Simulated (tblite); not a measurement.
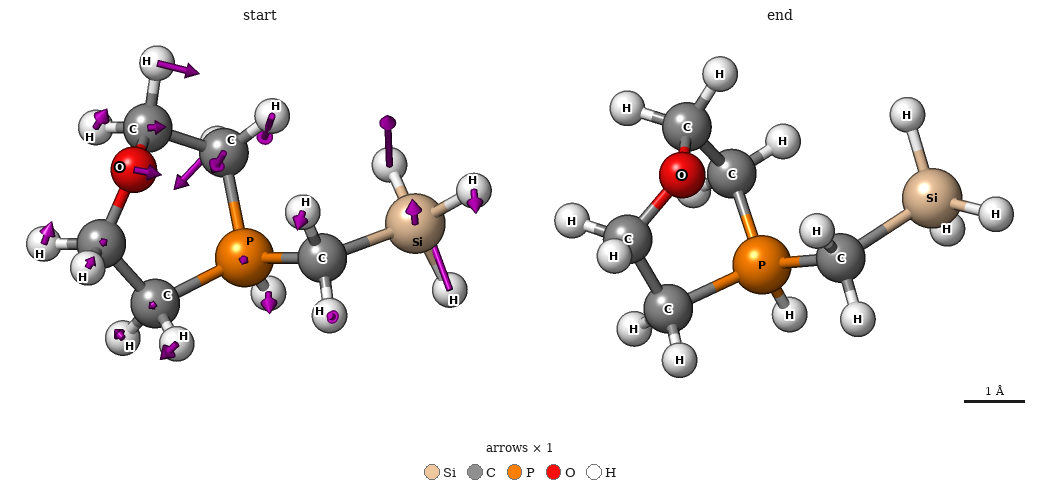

The structure of C$_{5}$H$_{14}$OPSi (charge +1) before (left) and after (right) a relaxation, at one scale. The purple arrows give the displacements, at their true length.

Style: ball-and-stick. Shown at a tilt.

Computed with tblite 0.8.0, GFN2-xTB geometry optimisation, gas phase. 

**Summarise the run.**

An H atom moves most after the best rigid fit: 1.48 Å. By element the largest moves are H 1.48 Å, C 0.58 Å, Si 0.50 Å, O 0.49 Å, P 0.15 Å. Near-neighbour distances that change, for instance: O–P 2.826 → 2.453 Å, C–Si 1.873 → 1.946 Å, C–O 1.369 → 1.417 Å, C–H 1.136 → 1.090 Å. Bond angles that change, for instance: C–P–C 105.8° → 117.8°, P–C–C 112.5° → 103.2°, P–C–H 113.7° → 106.1°. Groups turn about C–P by about 40°, C–C by about 35°, C–Si by about 30°. After 184 geometry steps the energy has fallen by 64.8 kJ/mol.

Time and hardware: the GFN2-xTB geometry optimisation behind this (22 atoms in its input) needed 1.7 s of wall time on one thread of Arm Neoverse V1, with a peak memory of 0.18 GiB. The host was shared with other jobs.
